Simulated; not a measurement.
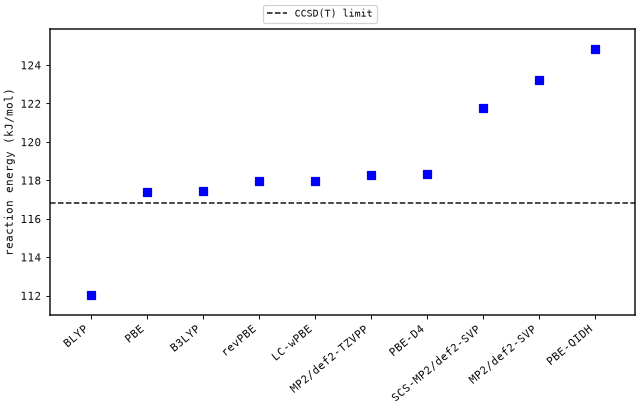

Electronic reaction energy of CH₃NaS (C[S][Na]) + NH₃ (N) → NaNH₂ ([NH2][Na]) + CH₄S (CS) (SMILES in brackets) at several levels (functionals in def2-TZVPP unless a basis is named), isolated molecules at PBE0-D4 triple-zeta geometries, minima by their frequencies, no zero-point or thermal terms. The line is frozen-core CCSD(T) at the basis limit (MP2 extrapolated from triple and quadruple zeta, plus CCSD(T) less MP2 in a smaller set). PBE-QIDH holds a correlation term that converges slowly with the basis, so part of the distance to the limit is basis error. No dispersion term is added to BLYP, PBE, B3LYP, revPBE, LC-wPBE and PBE-QIDH. The distance of MP2/def2-TZVPP, SCS-MP2/def2-SVP and MP2/def2-SVP to the limit includes basis error.

> What range do the values span, the line included?

From 112.0 kJ/mol (BLYP) to 124.8 kJ/mol (PBE-QIDH).

> What do zero-point energy and temperature add?

Zero-point change −11.7 kJ/mol; at 298.15 K and 1 bar the CCSD(T) limit plus thermal terms gives an enthalpy of reaction of 104.9 and a free energy of 100.5 kJ/mol (harmonic PBE0-D4 modes, ideal gas).

Known limits of this run: outer-core shells are correlated without core-valence functions, which makes the correlated values less sure.
